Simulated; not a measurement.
# SiTe2: how the settings move a single-point run

How sensitive is a single-point run of SiTe2 to its settings? A reference run comes first, then two runs with altered input. The cell is built on a prototype (CdI2 type) and needn't be the phase found in nature.

Program: an electronic-structure code. Level of theory: reference: DFT, PBE, plane waves, PAW. These are calculated values, not measurements.

6 further runs of the same task are left out: 1 for a known fault of the program, 5 that didn't finish.

### 1 Starting point

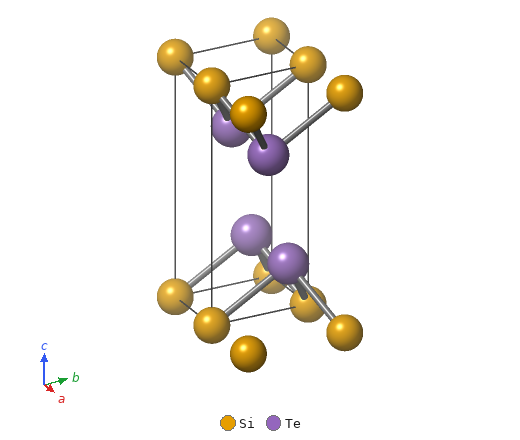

Start, viewed slightly off an axis; silicon amber, tellurium purple. 2×1×1 cells are drawn. Atoms on the faces are drawn again on the opposite ones.

As a file:

```cif
data_structure
_symmetry_space_group_name_H-M 'P 1'
_symmetry_Int_Tables_number 1
_cell_length_a 3.7829
_cell_length_b 3.7829
_cell_length_c 6.7590
_cell_angle_alpha 90.000
_cell_angle_beta 90.000
_cell_angle_gamma 120.000
_cell_volume 83.76
loop_
_atom_site_label
_atom_site_type_symbol
_atom_site_fract_x
_atom_site_fract_y
_atom_site_fract_z
_atom_site_occupancy
Si1 Si 0.00000 0.00000 0.00000 1
Te1 Te 0.33333 0.66667 0.23848 1
Te2 Te 0.66667 0.33333 0.76152 1
```

### 2 Reference

Input file input.yaml:

```yaml
crystal:
  lattice:
    - [3.7828591158, 0.0, 0.0]
    - [-1.8914295579, 3.2760520932, 0.0]
    - [0.0, 0.0, 6.7589748655]
  atoms:
    - { symbol: Si, position: [0.0, 0.0, 0.0] }
    - { symbol: Te, position: [0.3333333333, 0.6666666667, 0.2384782029] }
    - { symbol: Te, position: [0.6666666667, 0.3333333333, 0.7615217971] }
kpoints:
  mp_grid: { grid: [6, 6, 4] }
hamiltonian:
  xc: pbe
scf:
  occupations: { method: fermi_dirac, width: 0.02 }
  n_extra_bands: 4
output:
  forces: true
  stress: true
  eigenvalues: true
```

Launch:

```
$ dft run input.yaml --threads 4 --pin off --max-ram 3686MiB --backend cpu --events-out ev --progress --plain --runs-dir out
```

Excerpt of the output:

```text
[...]
Basis set: ecut = 420 eV, 1619 PW (Γ), exchange–correlation on 54×54×96 points (8 copies of the dense FFT grid, shifted against one another)
[...]
k-points: 24 of 144
[...]
SCF iter   1: F=—  HF=-14595.571460 eV  |F-HF|=—  |Δ(HF+E_count)|=         —  Δρ=2.06e-3  dr2=4.84e-3  ethr=1.77e-3  ⟨swp⟩=7.1  Hψ=2736  notcnv=0
preconditioner: auto → LDOS  [metal: Δε(μ)=0.045 eV  Ē_g=8.491 eV  σ=0.020 eV  W_gap=0.42  n_scr=22 (ndim 8)  ℏωp=16.2 eV  f_vac=0.023  D(μ)=2.90/eV (n_scr^D=22)  β→1.0]
SCF iter   2: F=—  HF=-14595.570765 eV  |F-HF|=—  |Δ(HF+E_count)|=   6.95e-4  Δρ=7.54e-4  dr2=6.47e-4  ethr=1.34e-5  ⟨swp⟩=2.1  Hψ=1251  notcnv=0
[...]
SCF iter   5: F=—  HF=-14595.570638 eV  |F-HF|=—  |Δ(HF+E_count)|=   5.37e-6  Δρ=3.82e-5  dr2=1.63e-6  ethr=1.97e-8  ⟨swp⟩=2.0  Hψ=963  notcnv=0
SCF iter   6: F=-14595.570637 eV  HF=-14595.570637 eV  |F-HF|=4.47e-8  |Δ(HF+E_count)|=   2.72e-7  Δρ=8.05e-6  dr2=4.51e-8  ethr=2.78e-10  ⟨swp⟩=4.2  Hψ=2400  notcnv=0
[...]
SCF converged after 6 iterations
Free energy (F): -14595.570637 eV
[...]
E sigma→0 (E₀):  -14595.568845 eV
[...]
Fermi energy:    8.579666 eV
[...]
  P = ⅓ Tr σ = 1.2659 GPa (12.659 kbar)
[...]
```

Wall time 0.47 s (4 threads of an x86-64 CPU, shared host); peak memory 0.43 GiB.

### 3 Changed: mp_grid.grid [2, 2, 2]

Changes to input.yaml since step 2:

```diff
@@ -10,3 +10,3 @@
 kpoints:
-  mp_grid: { grid: [6, 6, 4] }
+  mp_grid: { grid: [2, 2, 2] }
 hamiltonian:
```

Launch:

```
$ dft run input.yaml --threads 4 --pin off --max-ram 3686MiB --backend cpu --events-out ev --progress --plain --runs-dir out
```

Log (excerpt; [...] marks lines left out):

```text
Warning: RAYON_NUM_THREADS=4 ignored (pool sized by the plan → 4); use --threads N
scf.n_extra_bands = 4 over 18 filled bands (N_el = 36.0): the run solves 22 bands
[...]
Pseudopotentials: kind: paw
Pseudopotential: Si, paw, valence charge 4, recommended cutoff 420 eV (normal), Si.paw
Pseudopotential: Te, paw, valence charge 16, recommended cutoff 420 eV (normal), Te.paw
Functional definition: PBE
[...]
Crystal: 3 atoms, lattice volume = 83.763 Å³
Basis set: ecut = 420 eV, 1619 PW (Γ), exchange–correlation on 54×54×96 points (8 copies of the dense FFT grid, shifted against one another)
Bands: 22, of which v1, the nominal top of the filled ones, is band 18 counted from 1 (17 counted from 0)
Symmetry: 12 space group operations
Space group: P-3m1 (ITA 164), of the structure as read, at distance tolerance 4.4e-5 Å
k-points: 4 of 8
[...]
SCF iter   1: F=—  HF=-14593.407563 eV  |F-HF|=—  |Δ(HF+E_count)|=         —  Δρ=1.10e-2  dr2=1.22e-1  ethr=1.77e-3  ⟨swp⟩=7.8  Hψ=451  notcnv=0
[...]
SCF iter   8: F=-14593.372837 eV  HF=-14593.372837 eV  |F-HF|=1.00e-9  |Δ(HF+E_count)|=   1.71e-7  Δρ=4.71e-6  dr2=2.28e-8  ethr=2.78e-10  ⟨swp⟩=7.0  Hψ=400  notcnv=0
[...]
SCF converged after 8 iterations
Free energy (F): -14593.372837 eV
[...]
E sigma→0 (E₀):  -14593.368620 eV
Entropy (-TS):   -0.008433 eV (-2.811 meV/atom)
Fermi energy:    8.436403 eV
[...]
--- Forces (eV/Å), atoms counted from 1 ---
  atom   1  Si     0.00000000     0.00000000     0.00000000
  atom   2  Te     0.00000000     0.00000000     1.05418609
  atom   3  Te    -0.00000000    -0.00000000    -1.05418609
[...]
--- Stress (GPa, compression-positive) ---
        8.050836       0.000000       0.000000
        0.000000       8.050836      -0.000000
        0.000000      -0.000000       4.784621
  P = ⅓ Tr σ = 6.9621 GPa (69.621 kbar)
--- Band table (eV) ---
  k-point 0: bands = ["-28.1439", "-28.1419", "-28.1277", "-28.1277", "-28.1247", "-28.1247", "-28.0994", "-28.0994", "-28.0991", "-28.0991", "-4.9784", "-2.9508", "1.9463", "7.8163", "7.9757", "7.9757", "8.4386", "8.4386", "9.5743", "11.7488", "11.9515", "11.9515"]
[...]
```

It took 0.32 s on 4 threads of an x86-64 CPU, shared host; peak memory 0.37 GiB.

Changing the k-point mesh moves the energy by +732.6 meV/atom, and the pressure goes from 1.3 to 7.0 GPa and the largest force goes from 0.13 to 1.05 eV/Å. The energy is not variational in the mesh, so the sign tells nothing.

### 4 Changing settings: xc r2scan

Changes to input.yaml since step 2:

```diff
@@ -12,3 +12,3 @@
 hamiltonian:
-  xc: pbe
+  xc: r2scan
 scf:
```

Launch:

```
$ dft run input.yaml --threads 4 --pin off --max-ram 3686MiB --backend cpu --events-out ev --progress --plain --runs-dir out
```

Log (excerpt; [...] marks lines left out):

```text
Warning: RAYON_NUM_THREADS=4 ignored (pool sized by the plan → 4); use --threads N
scf.n_extra_bands = 4 over 18 filled bands (N_el = 36.0): the run solves 22 bands
[...]
Pseudopotentials: kind: paw
Pseudopotential: Si, paw, valence charge 4, recommended cutoff 500 eV (meta_gga), Si.paw
Pseudopotential: Te, paw, valence charge 16, recommended cutoff 500 eV (meta_gga), Te.paw
Functional definition: r2SCAN
[...]
Crystal: 3 atoms, lattice volume = 83.763 Å³
Basis set: ecut = 500 eV, 2101 PW (Γ), exchange–correlation on 120×120×200 points (64 copies of the dense FFT grid, shifted against one another)
Bands: 22, of which v1, the nominal top of the filled ones, is band 18 counted from 1 (17 counted from 0)
Symmetry: 12 space group operations
Space group: P-3m1 (ITA 164), of the structure as read, at distance tolerance 4.4e-5 Å
k-points: 24 of 144
[...]
SCF iter   1: F=—  HF=-14628.525570 eV  |F-HF|=—  |Δ(HF+E_count)|=         —  Δρ=3.93e-3  dr2=2.37e-2  dr2_τ=6.01e-3  ethr=1.77e-3  ⟨swp⟩=6.9  Hψ=2747  notcnv=0
[...]
SCF iter   6: F=-14628.558049 eV  HF=-14628.558049 eV  |F-HF|=2.66e-8  |Δ(HF+E_count)|=   2.00e-7  Δρ=7.05e-6  dr2=4.26e-8  dr2_τ=9.77e-10  ethr=2.78e-10  ⟨swp⟩=7.0  Hψ=2497  notcnv=0
[...]
SCF converged after 6 iterations
Free energy (F): -14628.558049 eV
[...]
E sigma→0 (E₀):  -14628.556535 eV
Entropy (-TS):   -0.003028 eV (-1.009 meV/atom)
Fermi energy:    8.454489 eV
[...]
--- Forces (eV/Å), atoms counted from 1 ---
  atom   1  Si    -0.00000000     0.00000000     0.00000000
  atom   2  Te    -0.00000000     0.00000000    -0.06818820
  atom   3  Te     0.00000000    -0.00000000     0.06818820
[...]
--- Stress (GPa, compression-positive) ---
        0.875988      -0.000000       0.000000
        0.000000       0.875988      -0.000000
        0.000000      -0.000000       0.407935
  P = ⅓ Tr σ = 0.7200 GPa (7.200 kbar)
--- Band table (eV; the first three rows and the last of 24) ---
[... band rows left out ...]
[...]
```

It took 1 s on 4 threads of an x86-64 CPU, shared host; peak memory 0.64 GiB.

Total energies don't compare across a change of functional; the pressure goes from 1.3 to 0.7 GPa and the largest force goes from 0.13 to 0.07 eV/Å. At this fixed cell a lower pressure means that this functional prefers a smaller volume than the reference.

### 5 Side by side

```
                      run     ending    energy change  pressure (GPa)  gap (eV)  force (eV/Å)  cycles    time
                reference  converged                0             1.3      0.00          0.13       6  0.47 s
1: mp_grid.grid [2, 2, 2]  converged  +732.6 meV/atom             7.0      0.00          1.05       8  0.32 s
             2: xc r2scan  converged   not comparable             0.7      0.00          0.07       6     1 s
```

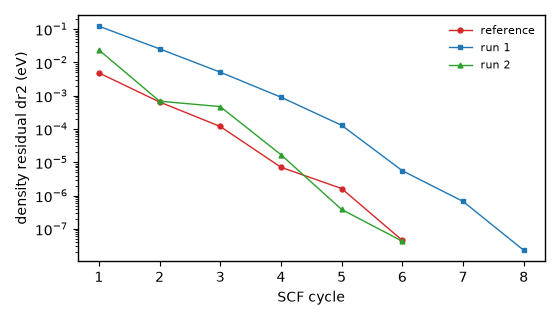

Residual by cycle in the longest SCF loop of each run; runs are numbered as in the table.

«mp_grid.grid [2, 2, 2]» moves the energy by +732.6 meV/atom. Semilocal functionals close small gaps, so the missing gap need not be the real solid's.
